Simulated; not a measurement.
**Geometry relaxation, with input and output: GeH$_{4}$ClF**

The run: geometry relaxation of GeH$_{4}$ClF. Method and program: RKS PBE-D4/def2-SVP.

The input holds or restrains some coordinates. It belongs to a series of runs on one base structure; here: pulled along the bonds that form and break, towards end B. Figures and captions count atoms from 1; the log counts them from 0 in places.

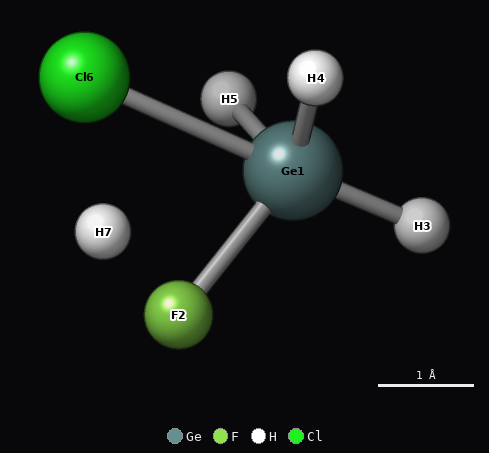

Figure 1. The starting structure (ball-and-stick view, seen at a tilt; atoms are numbered from 1 in the order of the input). Sticks mark near contacts.

## Input
```yaml
crystal:
  periodic: [false, false, false]
  atoms:
    - { symbol: Ge, position_ang: [0.0, 0.0, 0.0] }
    - { symbol: F, position_ang: [0.0, 0.0, 2.03] }
    - { symbol: H, position_ang: [1.4616, 0.0, -0.5162] }
    - { symbol: H, position_ang: [-0.73, 1.2648, -0.5162] }
    - { symbol: H, position_ang: [-0.73, -1.2648, -0.5162] }
    - { symbol: Cl, position_ang: [-2.3914, 0.0, 0.7946] }
    - { symbol: H, position_ang: [-1.1996, 0.0, 1.915] }
basis:
  gaussian: { orbitals: def2-SVP }
hamiltonian:
  xc: pbe
  dispersion: d4
relax:
  f_tol: 0.15
  max_steps: 25
  restrain:
    - { distance: [0, 5], at: 2.22, k: 30.0 }
    - { distance: [6, 1], at: 0.92, k: 30.0 }
    - { distance: [0, 1], at: 2.88, k: 30.0 }
    - { distance: [6, 5], at: 2.57, k: 30.0 }
```

Launch command:
```bash
dft run input.yaml --threads 2 --pin off --max-ram 3072MiB --backend cpu --events-out ev --progress --plain --runs-dir out
```

## What the program printed
```
The last accepted step is kept in [file] (removed where the run ends without a failure and the disk answers)
Engine: dft, x86_64-unknown-linux-gnu
Functional definition: PBE
  parameter kappa = 0.804
  parameter beta = 0.06672455060314922
  exchange = pbe_x(kappa = kappa, mu = beta*pi^2/3)
  correlation = pbe_c(beta = beta)
926 factors; their error is unknown
mean field evaluation 1: about -71790.6170 eV, gradient 3.3e1 eV
mean field evaluation 2: about -71787.6581 eV, gradient 5.7e1 eV
mean field evaluation 4: about -71792.3354 eV, gradient 3.1e0 eV
mean field evaluation 8: about -71792.3583 eV, gradient 4.1e-2 eV
mean field evaluation 16: about -71792.3021 eV, gradient 2.7e-5 eV
mean field -71792.30205697 eV, -2638.3184380237 hartree, gradient 2.7e-5 eV, S^2 0.000000; 0 other end points of the search recorded, 0 dependent functions left out
the calculation of the forces begins
reference -71792.30208674 eV, -2638.3184391176 hartree; 31, 31 occupied and 53, 53 virtual orbitals, 926 factors
relax step   1: F+E_penalty+E_count = -71792.42165032 eV  Δ(F+E_penalty+E_count) = +0.000e0 eV  max|allowed force component| = 2.147e0 eV/Å  E_restraint = 26.49864008 eV  max|allowed force component, restraints' pulls added| = 2.849e1 eV/Å  Δτ_max = 0.0000 Å  (26 SCF iters, accepted)
  distance Ge 0 - Cl 5 = 2.5200 Å
  distance H 6 - F 1 = 1.2051 Å
  distance Ge 0 - F 1 = 2.0300 Å
  distance H 6 - Cl 5 = 1.6358 Å
these checks for a lower state are left out or cut short: starts, cluster_reference, orbital_swaps, neighbouring_geometries, increment
926 factors; their error is unknown
mean field -71791.98150767 eV, -2638.3066580541 hartree, gradient 1.9e-5 eV, S^2 0.000000; 0 other end points of the search recorded, 0 dependent functions left out
[... from here on the field's lines of each further geometry are left out, up to the last ...]
relax step   2: F+E_penalty+E_count = -71792.09823518 eV  Δ(F+E_penalty+E_count) = +3.234e-1 eV  max|allowed force component| = 1.759e0 eV/Å  E_restraint = 11.37634642 eV  max|allowed force component, restraints' pulls added| = 1.796e1 eV/Å  Δτ_max = 0.1948 Å  (33 SCF iters, accepted)
relax step   3: F+E_penalty+E_count = -71791.81048094 eV  Δ(F+E_penalty+E_count) = +2.878e-1 eV  max|allowed force component| = 2.207e0 eV/Å  E_restraint = 3.01638743 eV  max|allowed force component, restraints' pulls added| = 8.185e0 eV/Å  Δτ_max = 0.1947 Å  (30 SCF iters, accepted)
relax step   4: F+E_penalty+E_count = -71791.99241099 eV  Δ(F+E_penalty+E_count) = -1.819e-1 eV  max|allowed force component| = 1.733e0 eV/Å  E_restraint = 0.16630983 eV  max|allowed force component, restraints' pulls added| = 1.711e0 eV/Å  Δτ_max = 0.1944 Å  (31 SCF iters, accepted)
relax step   5: F+E_penalty+E_count = -71792.69190644 eV  Δ(F+E_penalty+E_count) = -6.995e-1 eV  max|allowed force component| = 1.239e0 eV/Å  E_restraint = 0.04821055 eV  max|allowed force component, restraints' pulls added| = 1.240e0 eV/Å  Δτ_max = 0.1948 Å  (29 SCF iters, accepted)
relax step   6: F+E_penalty+E_count = -71793.18709711 eV  Δ(F+E_penalty+E_count) = -4.952e-1 eV  max|allowed force component| = 9.364e-1 eV/Å  E_restraint = 0.01129759 eV  max|allowed force component, restraints' pulls added| = 6.455e-1 eV/Å  Δτ_max = 0.1950 Å  (26 SCF iters, accepted)
relax step   7: F+E_penalty+E_count = -71793.52979016 eV  Δ(F+E_penalty+E_count) = -3.427e-1 eV  max|allowed force component| = 6.294e-1 eV/Å  E_restraint = 0.01038089 eV  max|allowed force component, restraints' pulls added| = 5.010e-1 eV/Å  Δτ_max = 0.1950 Å  (27 SCF iters, accepted)
relax step   8: F+E_penalty+E_count = -71793.72034809 eV  Δ(F+E_penalty+E_count) = -1.906e-1 eV  max|allowed force component| = 4.302e-1 eV/Å  E_restraint = 0.00830992 eV  max|allowed force component, restraints' pulls added| = 4.024e-1 eV/Å  Δτ_max = 0.1987 Å  (27 SCF iters, accepted)
relax step   9: F+E_penalty+E_count = -71793.75746095 eV  Δ(F+E_penalty+E_count) = -3.711e-2 eV  max|allowed force component| = 7.336e-1 eV/Å  E_restraint = 0.00837842 eV  max|allowed force component, restraints' pulls added| = 2.061e-1 eV/Å  Δτ_max = 0.1938 Å  (28 SCF iters, accepted)
the calculation of the forces begins
reference -71793.64959264 eV, -2638.3679590462 hartree; 31, 31 occupied and 53, 53 virtual orbitals, 926 factors
relax step  10: F+E_penalty+E_count = -71793.76133184 eV  Δ(F+E_penalty+E_count) = -3.871e-3 eV  max|allowed force component| = 5.807e-1 eV/Å  E_restraint = 0.00962306 eV  max|allowed force component, restraints' pulls added| = 2.269e-2 eV/Å  Δτ_max = 0.0344 Å  (24 SCF iters, accepted)
  distance Ge 0 - Cl 5 = 2.2171 Å
  distance H 6 - F 1 = 0.9307 Å
  distance Ge 0 - F 1 = 2.9016 Å
  distance H 6 - Cl 5 = 2.5626 Å
926 factors; their error is unknown
mean field evaluation 96: about -71793.6496 eV, gradient 4.7e-2 eV
```

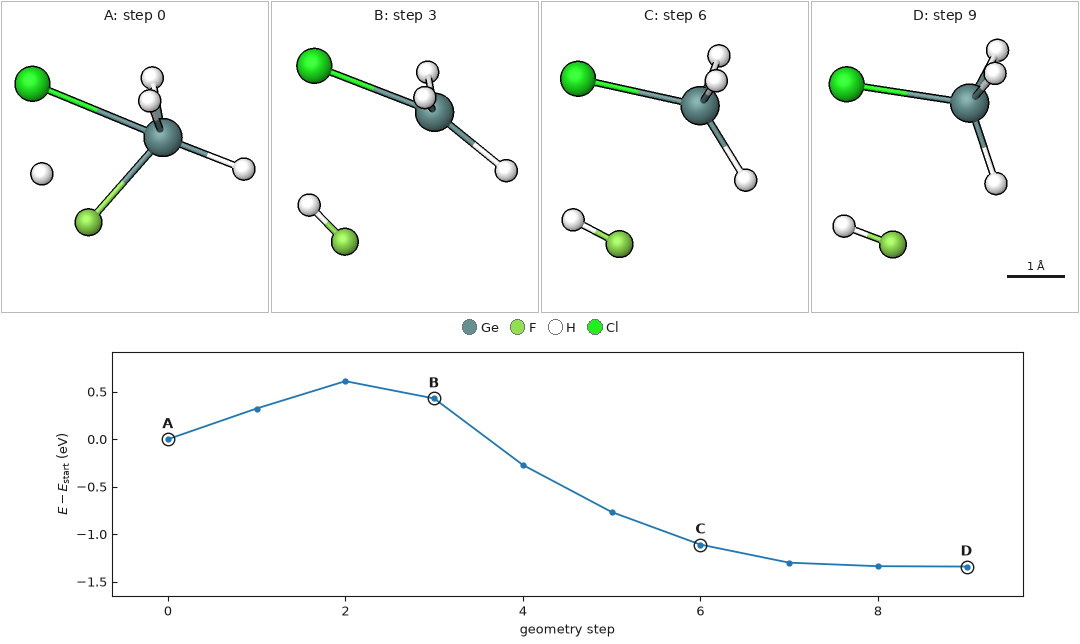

Figure 2. Frames of the restrained relaxation (ball-and-stick view, seen at a tilt) above the curves, on which the letters mark them (the first geometry is step 0 here and step 1 in the log).

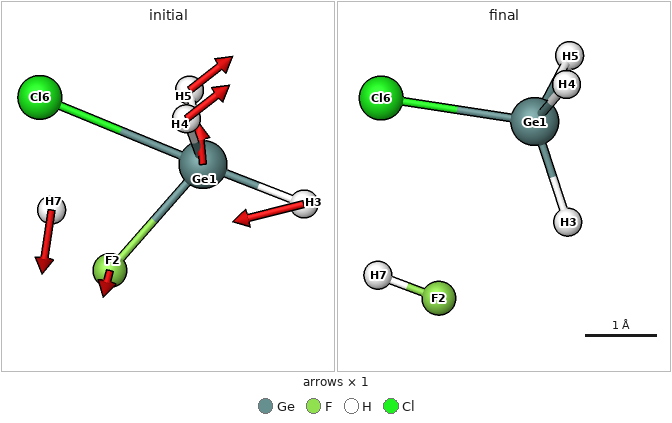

Figure 3. Before (left) and after (right) the restrained relaxation, at one scale (ball-and-stick view, seen at a tilt). The red arrows give the displacements, at true length. The largest move after the best rigid fit is that of H3, 1.07 Å. Largest moves by element: H 1.07 Å, Ge 0.62 Å, F 0.41 Å, Cl 0.08 Å. Among the contacts that change: Ge1–F2 2.030 → 2.902 Å, Ge1–Cl6 2.520 → 2.217 Å, F2–H7 1.205 → 0.931 Å, Ge1–H3 1.550 → 1.527 Å. New bonds form: F2–H7 (1.21 → 0.93 Å). Bonds break: Ge1–F2 (2.03 → 2.90 Å). Among the angles that change: H3–Ge1–Cl6 178.9° → 116.6°, H4–Ge1–Cl6 70.0° → 103.3°. Over 9 geometry steps the energy falls by 1.340 eV. Largest force component: 2.1 eV/Å at the start, 0.58 eV/Å at the end. (Atoms are counted from 1 in the order of the input.)

```
mean field -71793.64956185 eV, -2638.3679579146 hartree, gradient 5.8e-5 eV, S^2 0.000000; 1 other end points of the search recorded, 0 dependent functions left out
the calculation of the forces begins
reference -71793.64959264 eV, -2638.3679590462 hartree; 31, 31 occupied and 53, 53 virtual orbitals, 926 factors
Total energy: -71793.76136263 eV, -2638.3720665175 hartree
Atom 0 at    -0.450890    -0.000000    -0.430296 Å, force    -0.238159    -0.000000    -0.580725 eV/Å
Atom 1 at     0.183409    -0.000000     2.401077 Å, force     0.443853     0.000000     0.520372 eV/Å
Atom 2 at     0.854236     0.000000     0.363294 Å, force     0.022686     0.000000    -0.000354 eV/Å
Atom 3 at    -0.578293     1.272515    -1.305675 Å, force    -0.000404    -0.001179     0.000312 eV/Å
Atom 4 at    -0.578293    -1.272515    -1.305675 Å, force    -0.000404     0.001179     0.000312 eV/Å
Atom 5 at    -2.328563    -0.000000     0.748584 Å, force     0.224120     0.000000     0.121090 eV/Å
Atom 6 at    -0.691006     0.000000     2.719691 Å, force    -0.451693    -0.000000    -0.061006 eV/Å
Dipole moment:     0.097613     0.000000    -0.008310 e Å
```

## Trajectory as extended XYZ (Å, eV, eV/Å), 10 frames, from step=1 to step=10
```
7
Properties=species:S:1:pos:R:3:forces:R:3 step=1 energy=-71792.42165
Ge    0.0000    0.0000    0.0000   -0.5289   0.0000  -1.0410
F     0.0000    0.0000    2.0300   -0.0728   0.0000  -1.1086
H     1.4616    0.0000   -0.5162    0.5836   0.0000   0.8205
H    -0.7300    1.2648   -0.5162    0.7821   0.2504  -0.0298
H    -0.7300   -1.2648   -0.5162    0.7821  -0.2504  -0.0298
Cl   -2.3914    0.0000    0.7946   -1.1024   0.0000   2.1470
H    -1.1996    0.0000    1.9150   -0.4437   0.0000  -0.7582
7
Properties=species:S:1:pos:R:3:forces:R:3 step=2 energy=-71792.09823
Ge   -0.0874    0.0000   -0.1345    0.4140   0.0000  -0.1558
F    -0.0017    0.0000    2.1868   -1.5318   0.0000  -1.1927
H     1.4605    0.0000   -0.5043   -0.0598   0.0000   0.9633
H    -0.7286    1.2827   -0.5259    0.2923   1.0869  -0.6169
H    -0.7286   -1.2827   -0.5259    0.2923  -1.0869  -0.6169
Cl   -2.4471    0.0000    0.6477   -0.4528   0.0000   1.7592
H    -1.0565    0.0000    2.0472    1.0457   0.0000  -0.1402
7
Properties=species:S:1:pos:R:3:forces:R:3 step=3 energy=-71791.81048
Ge   -0.1787    0.0000   -0.2617    1.4078   0.0000   0.1979
F    -0.0123    0.0000    2.3300    1.9143   0.0000  -0.2834
H     1.4492    0.0000   -0.4850   -0.7024   0.0000   0.9418
H    -0.7303    1.3119   -0.5445    0.0173   1.7594  -1.0390
H    -0.7303   -1.3119   -0.5445    0.0173  -1.7594  -1.0390
Cl   -2.4652    0.0000    0.5089   -0.4472   0.0000   1.5336
H    -0.9218    0.0000    2.1877   -2.2071   0.0000  -0.3119
7
Properties=species:S:1:pos:R:3:forces:R:3 step=4 energy=-71791.99241
Ge   -0.2789    0.0000   -0.3625    1.1613   0.0000   0.1646
F     0.0503    0.0000    2.4543    1.4701   0.0000  -0.2358
H     1.3758    0.0000   -0.4087   -0.8899   0.0000   0.8345
H    -0.7149    1.4000   -0.6395    0.2884   0.9355  -1.1044
H    -0.7149   -1.4000   -0.6395    0.2884  -0.9355  -1.1044
Cl   -2.4437    0.0000    0.4138   -0.5848   0.0000   1.6420
H    -0.8632    0.0000    2.3731   -1.7335   0.0000  -0.1964
7
Properties=species:S:1:pos:R:3:forces:R:3 step=5 energy=-71792.69191
Ge   -0.3529    0.0000   -0.3830    0.4882   0.0000  -0.1008
F     0.0979    0.0000    2.4651   -0.3633   0.0000  -0.1816
H     1.2636    0.0000   -0.2583   -0.7211   0.0000   0.7981
H    -0.6541    1.4529   -0.8168    0.1877  -0.1151  -0.8052
H    -0.6541   -1.4529   -0.8168    0.1877   0.1151  -0.8052
Cl   -2.4407    0.0000    0.5007    0.0855   0.0000   1.2390
H    -0.8492    0.0000    2.5001    0.1354   0.0000  -0.1444
7
Properties=species:S:1:pos:R:3:forces:R:3 step=6 energy=-71793.18710
Ge   -0.3944    0.0000   -0.3920    0.3598   0.0000  -0.3956
F     0.1093    0.0000    2.4470    0.3601   0.0000  -0.0371
H     1.1717    0.0000   -0.0864   -0.6455   0.0000   0.6353
H    -0.6300    1.4298   -0.9774    0.1150  -0.4092  -0.5161
H    -0.6300   -1.4298   -0.9774    0.1150   0.4092  -0.5161
Cl   -2.4027    0.0000    0.5904    0.2004   0.0000   0.9364
H    -0.8132    0.0000    2.5869   -0.5047   0.0000  -0.1068
7
Properties=species:S:1:pos:R:3:forces:R:3 step=7 energy=-71793.52979
Ge   -0.4150    0.0000   -0.4003    0.1214   0.0000  -0.5131
F     0.1353    0.0000    2.4350    0.2032   0.0000   0.1636
H     1.0787    0.0000    0.0849   -0.5010   0.0000   0.4012
H    -0.6186    1.3715   -1.1158    0.0868  -0.3339  -0.2737
H    -0.6186   -1.3715   -1.1158    0.0868   0.3339  -0.2737
Cl   -2.3751    0.0000    0.6572    0.3026   0.0000   0.6294
H    -0.7761    0.0000    2.6457   -0.2999   0.0000  -0.1337
7
Properties=species:S:1:pos:R:3:forces:R:3 step=8 energy=-71793.72035
Ge   -0.4393    0.0000   -0.4211    0.0460   0.0000  -0.4302
F     0.1557    0.0000    2.4119    0.1956   0.0000   0.4058
H     0.9631    0.0000    0.2466   -0.3431   0.0000   0.1038
H    -0.5965    1.3113   -1.2363    0.0227  -0.1255  -0.1126
H    -0.5965   -1.3113   -1.2363    0.0227   0.1255  -0.1126
Cl   -2.3442    0.0000    0.7189    0.2798   0.0000   0.2932
H    -0.7318    0.0000    2.7074   -0.2238   0.0000  -0.1473
7
Properties=species:S:1:pos:R:3:forces:R:3 step=9 energy=-71793.75746
Ge   -0.4544    0.0000   -0.4280   -0.3610   0.0000  -0.7336
F     0.1961    0.0000    2.3976    0.4318   0.0000   0.5705
H     0.8273    0.0000    0.3848    0.1679   0.0000   0.0411
H    -0.5720    1.2724   -1.3107   -0.0085  -0.0381   0.0381
H    -0.5720   -1.2724   -1.3107   -0.0085   0.0381   0.0381
Cl   -2.3332    0.0000    0.7495    0.2299   0.0000   0.1080
H    -0.6812    0.0000    2.7086   -0.4515   0.0000  -0.0623
7
Properties=species:S:1:pos:R:3:forces:R:3 step=10 energy=-71793.76133
Ge   -0.4509    0.0000   -0.4303   -0.2382   0.0000  -0.5807
F     0.1834    0.0000    2.4011    0.4439   0.0000   0.5204
H     0.8542    0.0000    0.3633    0.0227   0.0000  -0.0004
H    -0.5783    1.2725   -1.3057   -0.0004  -0.0012   0.0003
H    -0.5783   -1.2725   -1.3057   -0.0004   0.0012   0.0003
Cl   -2.3286    0.0000    0.7486    0.2241   0.0000   0.1211
H    -0.6910    0.0000    2.7197   -0.4517   0.0000  -0.0610
```

## Summary

```tsv
quantity	value
outcome	converged under the restraints of the input
total energy	−71793.7614 eV
mean-field energy	−71793.6496 eV
largest force (length of the vector) at the end, held atoms and coordinates included	0.684 eV/Å
hardware	2 threads of Intel Xeon @ 2.50GHz (Skylake/Cascade Lake), 189 GiB of memory available, shared host
wall time	27 s (CPU time 47 s)
peak memory	0.14 GiB
```
